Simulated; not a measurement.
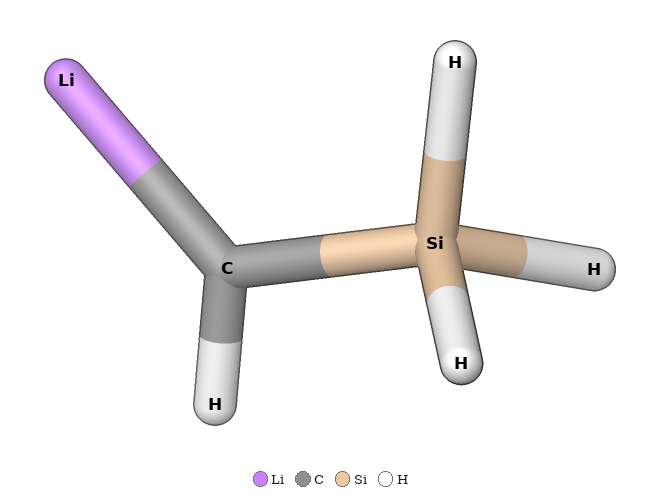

The species is neutral and a spin doublet. The computed structure is the end point of a PBE-D4/def2-SVP optimisation. No frequency run is at hand to confirm it as a minimum. Method: UKS PBE-D4/def2-SVP.

Predict the main results.

The species is CH₄LiSi.
- dipole moment: 6.37 D
- ⟨S²⟩ of the determinant: 0.753
- dispersion correction: −11.0 kJ/mol

Run time: the run behind this (7 atoms in its input) took 58 s (wall time) on 2 threads of Arm Neoverse V2. The host was shared, and the program was a development build.
